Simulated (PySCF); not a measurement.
## NMR shielding calculation, with input and output: C₁₀H₁₁BGeO₂

- system: C₁₀H₁₁BGeO₂, SMILES OB(O)c1cc2cccccc-2[c]1[GeH3]
- method: GIAO mPW1PW91/6-31G* NMR shielding, non-relativistic, gas phase (PySCF 2.14.0)

The geometry comes from this level: GFN2-xTB. Figures and captions count atoms from 1; the log counts them from 0 in places.

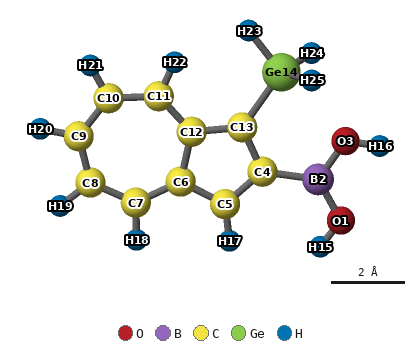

Fig. 1: The structure as given in the input (ball-and-stick view, seen at a tilt; atoms are numbered from 1 in the order of the input). Sticks mark near contacts.

## Input
```
{"job": {"xc": "mPW1PW91", "basis": "6-31G*", "kind": "nmr", "pop": false}, "charge": 0, "multiplicity": 1}
O     -3.565838    -2.136127     0.766242
B     -2.956940    -0.967483     0.429978
O     -3.733429     0.115377     0.190396
C     -1.422505    -0.739128     0.291510
C     -0.374473    -1.650801     0.460730
C      0.842233    -1.008087     0.242252
C      2.092306    -1.596713     0.327500
C      3.336919    -1.021306     0.128043
C      3.639493     0.290827    -0.212897
C      2.792418     1.365250    -0.441528
C      1.406081     1.413317    -0.384597
C      0.513655     0.401862    -0.087532
C     -0.884712     0.520326    -0.044724
Ge    -1.993421     2.074933    -0.362790
H     -2.984122    -2.875361     0.930659
H     -4.675957    -0.029435     0.277553
H     -0.478926    -2.691326     0.719586
H      2.089741    -2.650372     0.587456
H      4.187106    -1.680923     0.253159
H      4.696986     0.506788    -0.316474
H      3.281380     2.296974    -0.699177
H      0.953987     2.374694    -0.601568
H     -1.109596     3.261087    -0.688675
H     -2.772206     2.508153     0.832452
H     -2.891115     1.941619    -1.545678
```

The first line tells a small driver script what to run in PySCF; the rest is the geometry in Å.

Run as:
```bash
OMP_NUM_THREADS=1 python <driver script> task.json out
```

## Log
```
coarse grid: 101952 points
cycle   1  E = -2639.6012738030  dE =  2.135e+00  |g| = 9.605e-01  |ddm| = 5.560e+00
cycle   2  E = -2639.4493342938  dE =  1.519e-01  |g| = 1.280e+00  |ddm| = 1.881e+00
cycle   3  E = -2639.7623129083  dE = -3.130e-01  |g| = 2.529e-01  |ddm| = 1.302e+00
cycle   4  E = -2639.7794005056  dE = -1.709e-02  |g| = 1.005e-01  |ddm| = 3.955e-01
cycle   5  E = -2639.7822638872  dE = -2.863e-03  |g| = 2.939e-02  |ddm| = 1.405e-01
cycle   6  E = -2639.7824749132  dE = -2.110e-04  |g| = 5.884e-03  |ddm| = 3.535e-02
cycle   7  E = -2639.7824807887  dE = -5.875e-06  |g| = 2.693e-03  |ddm| = 9.135e-03
final grid: 217840 points
cycle   8  E = -2639.7825417169  dE =  4.686e-06  |g| = 4.922e-03  |ddm| = 9.277e-03
cycle   9  E = -2639.7825225234  dE =  1.919e-05  |g| = 9.493e-03  |ddm| = 1.720e-02
cycle  10  E = -2639.7825483673  dE = -2.584e-05  |g| = 6.313e-04  |ddm| = 1.176e-02
cycle  11  E = -2639.7825484743  dE = -1.071e-07  |g| = 1.348e-04  |ddm| = 8.057e-04
cycle  12  E = -2639.7825484793  dE = -4.970e-09  |g| = 3.350e-05  |ddm| = 1.780e-04
cycle  13  E = -2639.7825484797  dE = -3.547e-10  |g| = 8.156e-06  |ddm| = 4.747e-05
```

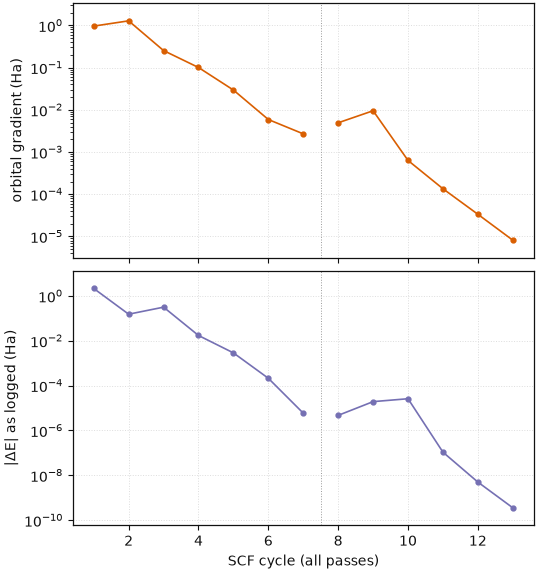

Fig. 2: Convergence of the self-consistent field: orbital gradient and size of the energy change against the SCF cycle. The dotted line marks the change from a coarse to the final integration grid. The first 7 cycles use a coarse grid, the final grid takes over at cycle 8, and the field converges after 13 cycles in all.

```
converged SCF energy = -2639.7825484797

GIAO shielding tensors (ppm)
atom      isotropic    diamagn.    paramagn.     s11        s22        s33       span
  0 O      237.191     390.465    -153.274    139.336    273.731    298.507    159.172
  1 B       88.827     204.360    -115.533     79.311     88.890     98.279     18.969
  2 O      226.724     386.312    -159.588    155.349    248.334    276.489    121.140
  3 C       53.007     254.742    -201.736    -20.938      6.529    173.428    194.366
  4 C       79.713     267.726    -188.012      4.088     72.529    162.523    158.435
  5 C       59.412     254.594    -195.182    -19.519     34.939    162.815    182.334
  6 C       62.831     263.170    -200.339    -29.157     50.569    167.082    196.238
  7 C       78.484     254.059    -175.575    -14.042     74.958    174.535    188.577
  8 C       62.086     253.201    -191.115    -41.456     54.008    173.708    215.164
  9 C       78.065     255.575    -177.510    -15.773     75.296    174.672    190.446
 10 C       59.846     266.627    -206.782    -31.850     41.409    169.978    201.828
 11 C       56.717     256.767    -200.050    -24.821     33.138    161.835    186.656
 12 C       70.918     252.146    -181.228      7.539     40.590    164.625    157.087
 13 Ge    1739.565    2762.048   -1022.483   1693.863   1709.013   1815.819    121.955
 14 H       27.827      30.660      -2.833     19.649     26.448     37.383     17.735
 15 H       28.500      26.461       2.039     21.512     25.367     38.620     17.108
 16 H       24.989      33.854      -8.864     19.594     25.742     29.632     10.038
 17 H       23.964      30.735      -6.771     17.486     24.381     30.024     12.537
 18 H       25.110      25.809      -0.699     19.530     26.591     29.207      9.677
 19 H       24.443      24.399       0.044     19.198     25.184     28.946      9.748
 20 H       25.000      27.954      -2.954     19.155     26.221     29.624     10.469
 21 H       23.416      35.126     -11.710     15.194     22.920     32.135     16.941
 22 H       27.715      32.274      -4.559     18.829     24.636     39.680     20.850
 23 H       27.763      31.240      -3.477     19.908     24.116     39.264     19.356
 24 H       27.747      31.301      -3.553     19.887     24.092     39.263     19.377
```

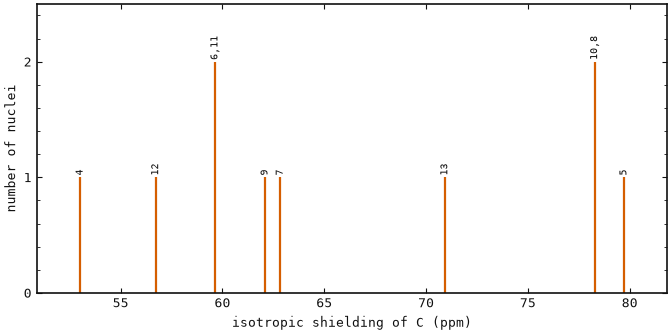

Fig. 3: Isotropic shieldings of the carbon nuclei in this fixed geometry, labelled by atom number; shielding grows to the right, so chemical shift grows to the left. The least shielded is C4 (53.0 ppm), the most shielded C5 (79.7 ppm).

## Key numbers

| quantity | value |
| --- | --- |
| outcome | converged |
| total energy | −2639.782548 hartree |
| HOMO | −5.55 eV |
| LUMO | −2.04 eV |
| dipole moment | 2.71 D |
| isotropic shielding, O | 226.7 to 237.2 ppm |
| isotropic shielding, B | 88.8 ppm |
| isotropic shielding, C | 53.0 to 79.7 ppm |
| isotropic shielding, Ge | 1739.6 ppm |
| isotropic shielding, H | 23.4 to 28.5 ppm |
| hardware | 1 CPU thread, shared host |
| wall time | 65 s |
| peak memory | 1.2 GiB |

Spin–orbit coupling is left out, which matters for the heavy atoms.

Hardware used: one thread of AMD EPYC 7B13. The machine was shared with other jobs.
